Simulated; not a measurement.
**Cd2Fe: from a guess to a relaxed structure**

The task: take a trial cell of Cd2Fe to zero force and stress.

Computed with an electronic-structure code (DFT PBE, scalar-relativistic, plane waves, PAW, unless a step's input says otherwise).

### Step 1. The system as given

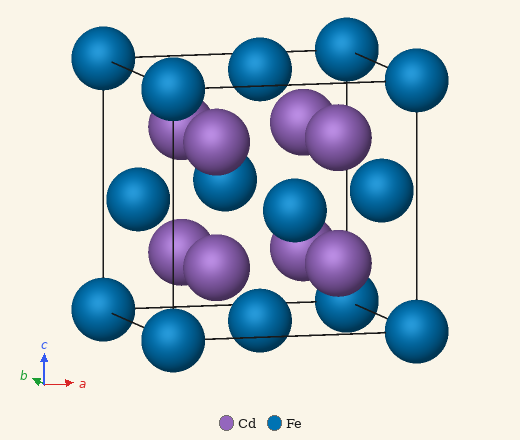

The starting structure, seen slightly off an axis (cadmium purple, iron blue). Atoms on the faces are drawn again on the opposite ones. The cell drawn here is the conventional one.

Coordinates:

```xyz
3
Lattice="0.0000 2.9605 2.9605 2.9605 0.0000 2.9605 2.9605 2.9605 0.0000" Properties=species:S:1:pos:R:3 pbc="T T T"
Cd    1.4803    1.4803    1.4803
Cd    4.4408    4.4408    4.4408
Fe    0.0000    0.0000    0.0000
```

A structure generator made this guess: species swapped into a database cell of PIr2 (Fm-3m, No. 225), with Fe on the P sites and Cd on the Ir sites. Its size is a rough estimate.

### Step 2. A first look at the guess

File input.yaml:

```yaml
crystal:
  lattice:
    - [0.0, 2.96050549, 2.96050549]
    - [2.96050549, 0.0, 2.96050549]
    - [2.96050549, 2.96050549, 0.0]
  atoms:
    - { symbol: Cd, position: [0.25, 0.25, 0.25] }
    - { symbol: Cd, position: [0.75, 0.75, 0.75] }
    - { symbol: Fe, position: [0.0, 0.0, 0.0], spin: 4.0 }
basis:
  ecutwfc: 420
kpoints:
  mp_grid: { grid: [6, 6, 6] }
hamiltonian:
  xc: pbe
scf:
  occupations: { method: gaussian, width: 0.1 }
  lower_state_search: "off"
output:
  forces: true
  stress: true
  eigenvalues: true
  populations: true
magnetization:
  spin_polarized: true
```

The run is started by

```sh
dft run input.yaml --threads 1 --pin off --max-ram 2560MiB --backend cpu --events-out ev --progress --plain --runs-dir out
```

The program printed, shortened:

```text
[...]
SCF converged after 13 iterations
Magnetization: 2.5271 μB (29.2636 up, 26.7364 down)
Absolute magnetization: 2.7782 μB (∫|ρ↑−ρ↓|, with the PAW one-centre terms)
Spin contamination: 0.1066 ħ² per cell (⟨S²⟩ above its minimum at these occupations)
Per-site moments (μB) at R_I (Å): [(0.0026688615813244736, 1.0575975969831102), (0.0026688615813241835, 1.05759759698311), (2.475978800802649, 1.05759759698311)]
Free energy (F): -20987.267074 eV
[...]
E sigma→0 (E₀):  -20987.263298 eV
Entropy (-TS):   -0.007551 eV (-2.517 meV/atom)
Fermi energy:    16.170253 eV
[...]
--- Forces (eV/Å), atoms counted from 1 ---
  atom   1  Cd     0.00000000    -0.00000000     0.00000000
  atom   2  Cd     0.00000000    -0.00000000     0.00000000
  atom   3  Fe    -0.00000000    -0.00000000    -0.00000000
[...]
--- Stress (GPa, compression-positive) ---
       20.972657       0.000000      -0.000000
       -0.000000      20.972657       0.000000
        0.000000       0.000000      20.972657
  P = ⅓ Tr σ = 20.9727 GPa (209.727 kbar)
--- Band table (eV; the first three rows and the last of 32) ---
[...]
--- Löwdin populations: 3 sites ---
  site symbol       q [e]    m [muB]
     0     Cd     19.3087     0.0333
     1     Cd     19.3087     0.0333
     2     Fe     16.2652     2.5869
  spilling = 0.019955 (of n_electrons = 56.000000)
```

Run time: 3 s. Hardware: 1 thread of Intel Xeon 6975P-C (Granite Rapids), shared host; peak memory 0.39 GiB.

Per atom:

| atom | moment in the atom's sphere (μB) | Löwdin electrons |
| --- | --- | --- |
| Cd1 | 0.00 | 19.31 |
| Cd2 | 0.00 | 19.31 |
| Fe3 | 2.48 | 16.27 |

The Löwdin counts miss 1.12 of the 56 electrons, which the atomic orbitals do not span, so they are no charges.

The probe gives pressure 21.0 GPa, largest force 0.00 eV/Å, gap on this mesh none (metal). A guess like this is first relaxed loosely on the coarse mesh.

### Step 3. Coarse relaxation

Changes to input.yaml since step 2:

```diff
@@ -25 +25,6 @@
   spin_polarized: true
+relax:
+  adjacent_minimum: "off"
+  f_tol: 0.04
+  max_steps: 70
+  cell: { stress_tol: 0.4 }
```

The run is started by

```sh
dft run input.yaml --threads 1 --pin off --max-ram 2560MiB --backend cpu --events-out ev --progress --plain --runs-dir out
```

The program printed:

```text
Warning: RAYON_NUM_THREADS=1 ignored (pool sized by the plan → 1); use --threads N
Engine: dft, x86_64-unknown-linux-gnu
Pseudopotentials: kind: paw
Pseudopotential: Cd, paw, valence charge 20, recommended cutoff 420 eV (normal), Cd.paw
Pseudopotential: Fe, paw, valence charge 16, recommended cutoff 420 eV (normal), Fe.paw
Functional definition: PBE
  parameter kappa = 0.804
  parameter beta = 0.06672455060314922
  exchange = pbe_x(kappa = kappa, mu = beta*pi^2/3)
  correlation = pbe_c(beta = beta)
Crystal: 3 atoms, lattice volume = 51.895 Å³
Basis set: ecut = 420 eV, 965 PW (Γ), exchange–correlation on 60×60×60 points (8 copies of the dense FFT grid, shifted against one another)
Bands: 36, of which v1, the nominal top of the filled ones, is band 28 counted from 1 (27 counted from 0)
Symmetry: 48 space group operations
Space group: Fm-3m (ITA 225), of the structure as read, at distance tolerance 3.7e-5 Å
Magnetic group: BNS 225.116 (UNI 1618), of the structure as read, at distance tolerance 3.7e-5 Å
k-points: 16 of 216
Non-local potential: Cd, projectors of the file, l = 0: 3, l = 1: 2, l = 2: 2, l = 3: 1
Non-local potential: Fe, projectors of the file, l = 0: 3, l = 1: 2, l = 2: 3, l = 3: 1
PAW form: soft (Blöchl's): semilocal exchange-correlation on the pseudo side does not see the compensation charge
PAW one-centre angular grid: Cd, 590 points (default); XC on 64 Gauss nodes
PAW one-centre angular grid: Fe, 590 points (default); XC on 64 Gauss nodes
Initial density: superposition of atomic densities (chi_scale 0.1, normalization cell)
Starting moments: Σ|m| = 4 μB on 1 of 3 sites
Initial wavefunctions: pseudopotential atomic-orbital guess
Functional: x = pbe(κ = 0.804, μ = 0.2195149727645171), c = pbe(β = 0.06672455060314922)
SCF iter   1: F=—  HF=-20988.982302 eV  |F-HF|=—  |Δ(HF+E_count)|=         —  Δρ=1.95e-1 (↑4.00e-2 ↓1.95e-1)  dr2=2.11e1  dr2_m=5.53e0  M=1.510 μB ∫|m|=1.913 μB  β_m=0.30  ethr=3.10e-3  ⟨swp⟩=5.4  Hψ=3944  notcnv=0  defer=7
preconditioner: auto → Kerker (q_TF=auto, 2.763 Å⁻¹)  [metal: Δε(μ)=0.007 eV  Ē_g=12.024 eV  σ=0.100 eV  W_gap=0.04  n_scr=14 (ndim 8)  ℏωp=29.2 eV  f_vac=0.026  D(μ)=7.38/eV (n_scr^D=112)]
spin=Collinear: Kerker preconditioning applied to the charge; magnetization (m = ρ↑ − ρ↓) channel mixes plain (no charge-response kernel on spin).
SCF iter   2: F=—  HF=-20987.700340 eV  |F-HF|=—  |Δ(HF+E_count)|=    1.28e0  Δρ=9.05e-2 (↑9.05e-2 ↓2.87e-2)  dr2=4.19e0  dr2_m=6.12e-1  M=3.231 μB ∫|m|=3.482 μB  β_m=0.30  ethr=3.10e-3  ⟨swp⟩=3.1  Hψ=2600  notcnv=0  defer=69
SCF iter   3: F=—  HF=-20987.146903 eV  |F-HF|=—  |Δ(HF+E_count)|=   5.53e-1  Δρ=5.58e-2 (↑5.58e-2 ↓4.85e-2)  dr2=5.56e-1  dr2_m=1.19e0  M=2.705 μB ∫|m|=3.065 μB  β_m=0.30  ethr=3.10e-3  ⟨swp⟩=2.3  Hψ=1937  notcnv=0  defer=62
Mixer restart at iter 3: flushing history
spin-set hold released at iteration 3 (the charge has settled, or the pull on large starting moments outlasts its swing): the magnetisation degrees of freedom join the quasi-Newton model from the next iteration; the mixer history was flushed
SCF iter   4: F=—  HF=-20987.181180 eV  |F-HF|=—  |Δ(HF+E_count)|=   3.43e-2  Δρ=4.44e-2 (↑4.17e-2 ↓4.44e-2)  dr2=4.25e-1  dr2_m=8.23e-1  M=2.575 μB ∫|m|=2.947 μB  β_m=0.56  ethr=9.93e-4  ⟨swp⟩=2.0  Hψ=1553  notcnv=0  defer=62
SCF iter   5: F=—  HF=-20987.529842 eV  |F-HF|=—  |Δ(HF+E_count)|=   3.49e-1  Δρ=4.34e-2 (↑3.47e-2 ↓4.34e-2)  dr2=2.46e0  dr2_m=1.72e-2  M=2.580 μB ∫|m|=3.000 μB  β_m=0.44  ethr=7.59e-4  ⟨swp⟩=3.2  Hψ=1961  notcnv=0  defer=62
SCF iter   6: F=—  HF=-20987.249527 eV  |F-HF|=—  |Δ(HF+E_count)|=   2.80e-1  Δρ=1.34e-2 (↑4.97e-3 ↓1.34e-2)  dr2=5.58e-2  dr2_m=3.03e-2  M=2.524 μB ∫|m|=2.799 μB  β_m=0.72  ethr=7.59e-4  ⟨swp⟩=2.4  Hψ=2242  notcnv=0  defer=59
SCF iter   7: F=—  HF=-20987.258485 eV  |F-HF|=—  |Δ(HF+E_count)|=   8.96e-3  Δρ=5.05e-3 (↑2.31e-3 ↓5.05e-3)  dr2=7.81e-3  dr2_m=4.52e-3  M=2.528 μB ∫|m|=2.795 μB  β_m=0.86  ethr=9.97e-5  ⟨swp⟩=1.7  Hψ=1338  notcnv=0  defer=59
SCF iter   8: F=—  HF=-20987.266912 eV  |F-HF|=—  |Δ(HF+E_count)|=   8.43e-3  Δρ=1.58e-3 (↑1.07e-3 ↓1.58e-3)  dr2=2.57e-3  dr2_m=1.46e-4  M=2.527 μB ∫|m|=2.774 μB  β_m=0.93  ethr=1.39e-5  ⟨swp⟩=2.0  Hψ=2110  notcnv=0  defer=59
SCF iter   9: F=—  HF=-20987.267059 eV  |F-HF|=—  |Δ(HF+E_count)|=   1.48e-4  Δρ=4.06e-4 (↑2.11e-4 ↓4.06e-4)  dr2=2.14e-4  dr2_m=7.15e-6  M=2.527 μB ∫|m|=2.775 μB  β_m=0.96  ethr=4.60e-6  ⟨swp⟩=1.6  Hψ=1152  notcnv=0  defer=59
SCF iter  10: F=—  HF=-20987.267055 eV  |F-HF|=—  |Δ(HF+E_count)|=   4.39e-6  Δρ=2.15e-4 (↑1.21e-4 ↓2.15e-4)  dr2=5.85e-5  dr2_m=1.53e-6  M=2.527 μB ∫|m|=2.777 μB  β_m=0.98  ethr=3.82e-7  ⟨swp⟩=2.0  Hψ=1212  notcnv=0  defer=59
SCF iter  11: F=—  HF=-20987.267073 eV  |F-HF|=—  |Δ(HF+E_count)|=   1.82e-5  Δρ=6.79e-5 (↑5.00e-5 ↓6.79e-5)  dr2=7.62e-6  dr2_m=1.16e-7  M=2.527 μB ∫|m|=2.776 μB  β_m=0.93  ethr=1.04e-7  ⟨swp⟩=2.1  Hψ=1485  notcnv=0  defer=59
SCF iter  12: F=—  HF=-20987.267074 eV  |F-HF|=—  |Δ(HF+E_count)|=   6.19e-7  Δρ=6.26e-5 (↑4.67e-5 ↓6.26e-5)  dr2=6.30e-6  dr2_m=4.42e-8  M=2.527 μB ∫|m|=2.776 μB  β_m=0.96  ethr=1.36e-8  ⟨swp⟩=2.5  Hψ=1870  notcnv=0  defer=59
SCF iter  13: F=-20987.267074 eV  HF=-20987.267074 eV  |F-HF|=3.46e-9  |Δ(HF+E_count)|=   2.98e-7  Δρ=1.07e-5 (↑5.76e-6 ↓1.07e-5)  dr2=9.20e-8  dr2_m=5.71e-9  M=2.527 μB ∫|m|=2.776 μB  ethr=1.79e-10  ⟨swp⟩=8.2  Hψ=5302  notcnv=0
SCF 1 converged in 13 iterations: F = -20987.267074 eV  dr2 = 9.20e-8
relax step   1: F+E_penalty+E_count = -20987.26707352 eV  Δ(F+E_penalty+E_count) = +0.000e0 eV  max|allowed force component| = 1.234e-17 eV/Å  Δτ_max = 0.0000 Å  P = +20.973 GPa  Ω = 51.895 Å³  (13 SCF iters, dr2 threshold 1.00e-7 eV, accepted)
[... from here on, the SCF cycles and remarks between the steps are left out ...]
relax step   2: F+E_penalty+E_count = -20987.84615037 eV  Δ(F+E_penalty+E_count) = -5.791e-1 eV  max|allowed force component| = 5.166e-17 eV/Å  Δτ_max = 0.0000 Å  P = +4.604 GPa  Ω = 59.861 Å³  energy of the carried Pulay correction = -3.572e-3 eV  (12 SCF iters, dr2 threshold 3.00e-7 eV, accepted)
relax step   3: F+E_penalty+E_count = -20987.89429068 eV  Δ(F+E_penalty+E_count) = -4.814e-2 eV  max|allowed force component| = 6.708e-17 eV/Å  Δτ_max = 0.0000 Å  P = +1.366 GPa  Ω = 62.557 Å³  energy of the carried Pulay correction = -4.670e-3 eV  (10 SCF iters, dr2 threshold 3.00e-7 eV, accepted)
relax step   4: F+E_penalty+E_count = -20987.89929767 eV  Δ(F+E_penalty+E_count) = -5.007e-3 eV  max|allowed force component| = 1.257e-16 eV/Å  Δτ_max = 0.0000 Å  P = +0.099 GPa  Ω = 63.769 Å³  energy of the carried Pulay correction = -5.146e-3 eV  (8 SCF iters, dr2 threshold 3.00e-7 eV, accepted)
relax step   5: F+E_penalty+E_count = -20987.91074944 eV  Δ(F+E_penalty+E_count) = -1.145e-2 eV  max|allowed force component| = 1.141e-16 eV/Å  Δτ_max = 0.0000 Å  P = +0.484 GPa  Ω = 63.769 Å³  stress off target by 4.84e-1 GPa  SCF on the basis re-selected at this cell (its energy is not comparable with the rows above)  (8 SCF iters)
relax step   6: F+E_penalty+E_count = -20987.91137675 eV  Δ(F+E_penalty+E_count) = -6.273e-4 eV  max|allowed force component| = 8.327e-17 eV/Å  Δτ_max = 0.0000 Å  P = +0.070 GPa  Ω = 64.242 Å³  energy of the carried Pulay correction = -1.878e-4 eV  (7 SCF iters, dr2 threshold 3.00e-7 eV, accepted)
relax step   7: F+E_penalty+E_count = -20987.91154997 eV  Δ(F+E_penalty+E_count) = -1.732e-4 eV  max|allowed force component| = 9.213e-17 eV/Å  Δτ_max = 0.0000 Å  P = +0.064 GPa  Ω = 64.242 Å³  stress off target by 6.44e-2 GPa  SCF on the basis re-selected at this cell (its energy is not comparable with the rows above)  (7 SCF iters)
basis re-selected at this cell: Δ(F+E_penalty+E_count) = -1.732e-4 eV, ΔP = -0.006 GPa vs the last step (what re-selecting the basis moved, of the pressure what is left beyond the Pulay correction that the steps carried, after the strain that the cell walked since its last selection, with what the two solves' SCF thresholds leave and, on support functions, any second-order correction that the steps lacked; it is no measure of the basis error at this ecutwfc). The dense FFT grid was sized anew with the basis: this SCF ran on 32×32×32 points, the steps before it on 30×30×30, so part of this shift can come from that change (see relax.cell in the input reference). This SCF's stress stands 6.44e-2 GPa from its target on what of the cell is left free (relax.cell.stress_tol is 4.00e-1 GPa) and its largest allowed force component is 9.21e-17 eV/Å (relax.f_tol is 4.00e-2 eV/Å): within both
SCF converged after 7 iterations
Magnetization: 2.7054 μB (29.3527 up, 26.6473 down)
Absolute magnetization: 3.0569 μB (∫|ρ↑−ρ↓|, with the PAW one-centre terms)
Spin contamination: 0.1488 ħ² per cell (⟨S²⟩ above its minimum at these occupations)
Per-site moments (μB) at R_I (Å): [(-0.020745346009833063, 1.135581850405247), (-0.020745346009833156, 1.1355818504052457), (2.7501733813165017, 1.1355818504052457)]
Free energy (F): -20987.911550 eV
Harris-Foulkes:  -20987.911550 eV  (|F-HF|=2.95e-9)
Internal energy: -20987.899825 eV  (E = F + TS)
E sigma→0 (E₀):  -20987.905687 eV
Entropy (-TS):   -0.011725 eV (-3.908 meV/atom)
Fermi energy:    12.340541 eV
--- Per-component energies (eV) ---
  E_band       = -1172.137085
  E_kinetic    = 1356.268417
  E_local      = -9151.179737  (includes V_loc(G=0)·N_el)
  E_nonlocal   = 289.800374
  E_hartree    = 4153.664790
  E_xc         = -469.586496
  E_vxc        = -592.650290  (∫ρ·V_xc dr)
  E_paw        = -9534.135818  (= ΣΔE_a)
  E_vpaw       = -1381.708774  (= ΣTr[D̂ρ^β])
  E_aug_tail   = 0.000945  (compensation charges beyond the density's cutoff)
  E_ewald      = -7632.732300
  E_smearing   = -0.011725  (= −TS)
  E_closure    = -0.000000  (closes the sum)
  Σ components = -20987.911550   (vs F -20987.911550, Δ=0.00e0)
--- Forces (eV/Å), atoms counted from 1 ---
  atom   1  Cd     0.00000000     0.00000000     0.00000000
  atom   2  Cd    -0.00000000    -0.00000000    -0.00000000
  atom   3  Fe     0.00000000    -0.00000000     0.00000000
  max |Σ_I F_I| component: 1.50e-17 eV/Å
--- Stress (GPa, compression-positive) ---
        0.064408       0.000000       0.000000
        0.000000       0.064408       0.000000
        0.000000       0.000000       0.064408
  P = ⅓ Tr σ = 0.0644 GPa (0.644 kbar)
--- Band table (eV; the first three rows and the last of 32) ---
  k-point 0 ↑: bands = ["-90.1738", "-90.1718", "-76.0622", "-51.2238", "-51.2238", "-51.2238", "-51.2111", "-51.2111", "-51.2111", "-42.1375", "-42.1375", "-42.1375", "3.3276", "3.3276", "3.5353", "3.5353", "3.5353", "4.2176", "4.2176", "4.2176", "4.5636", "4.5887", "4.5887", "9.7799", "9.7799", "9.7799", "9.8219", "9.8219", "16.9243", "16.9243", "16.9243", "17.0065", "17.9553", "17.9553", "17.9553", "19.3367"]
[... 3 lines left out ...]
--- Relaxed structure (5 steps of the walk, 5 accepted, 2 SCFs on fresh bases) ---
  F+E_penalty+E_count = -20987.91154997 eV   max|allowed force component| = 9.213e-17 eV/Å   (the final SCF, on the basis selected at the relaxed cell)
  cell:  # Å, volume = 64.2424 Å³
    - [1.4872117121014002e-33, 3.1788047855433827, 3.1788047855433827]
    - [3.1788047855433827, -4.84060343125081e-34, 3.1788047855433827]
    - [3.1788047855433827, 3.1788047855433827, 1.114612632195911e-34]
  atoms:
    - { symbol: Cd, position: [0.25, 0.25, 0.25] }
    - { symbol: Cd, position: [0.7500000000000002, 0.7500000000000002, 0.7500000000000002] }
    - { symbol: Fe, position: [1.1386089506142633e-33, -8.441714228062115e-34, -6.6630325955085865e-34] }
--- Löwdin populations: 3 sites ---
  site symbol       q [e]    m [muB]
     0     Cd     19.3808     0.0153
     1     Cd     19.3808     0.0153
     2     Fe     16.1644     2.8257
  spilling = 0.019178 (of n_electrons = 56.000000)
```

It took 17 s on 1 thread of Intel Xeon 6975P-C (Granite Rapids), shared host; peak memory 0.43 GiB.

Relaxation path:

```
step  energy from step 1 (eV/cell)  largest force component (eV/Å)  pressure (GPa)  volume (Å³)
   1                        0.0000                          0.0000           20.97        51.90
   2                       -0.5791                          0.0000            4.60        59.86
   3                       -0.6272                          0.0000            1.37        62.56
   4                       -0.6322                          0.0000            0.10        63.77
   5                       -0.6437                          0.0000            0.48        63.77
   6                       -0.6443                          0.0000            0.07        64.24
   7                       -0.6445                          0.0000            0.06        64.24
```

Step 1 is the start. Steps 5, 7 each repeat the geometry before them on a plane-wave basis chosen anew, so the energy can jump there without any move.

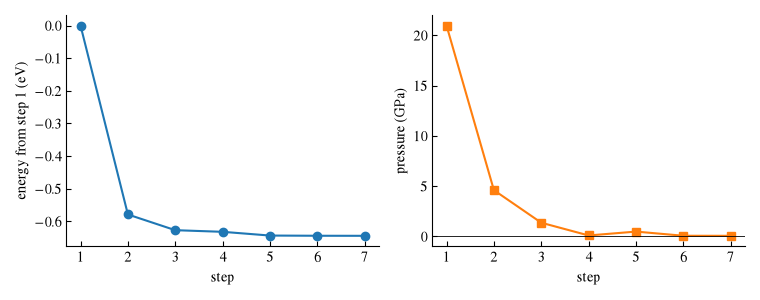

Energy and pressure along the relaxation.

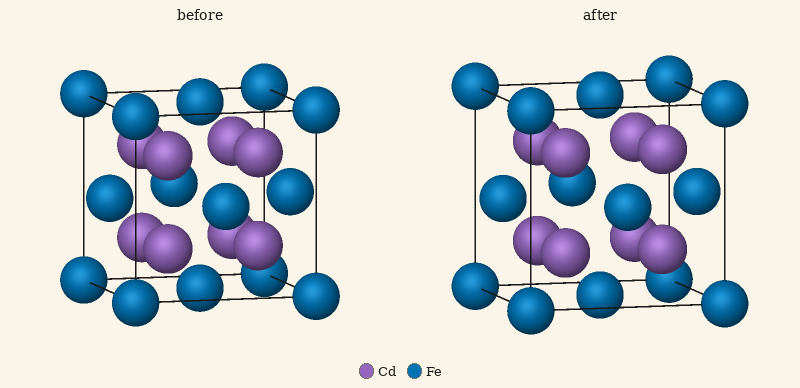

Before and after, at one scale.

Lengths and angles in the start's conventional setting:

|  | before | after | change |
| --- | --- | --- | --- |
| a (Å) | 5.921 | 6.358 | +7.4 % |
| b (Å) | 5.921 | 6.358 | +7.4 % |
| c (Å) | 5.921 | 6.358 | +7.4 % |
| volume (Å³/atom) | 17.30 | 21.41 | +23.8 % |
| shortest distance (Å) | 2.564 | 2.753 | +7.4 % |
| space group (0.01 Å) | Fm-3m | Fm-3m | same |

The run keeps the 48 symmetry operations of the start, so it could not have lowered the symmetry.

Per atom:

| atom | moment in the atom's sphere (μB) | Löwdin electrons |
| --- | --- | --- |
| Cd1 | -0.02 | 19.38 |
| Cd2 | -0.02 | 19.38 |
| Fe3 | 2.75 | 16.16 |

The Löwdin counts miss 1.07 of the 56 electrons, which the atomic orbitals do not span, so they are no charges.

(Continued in part 2 of 3.)
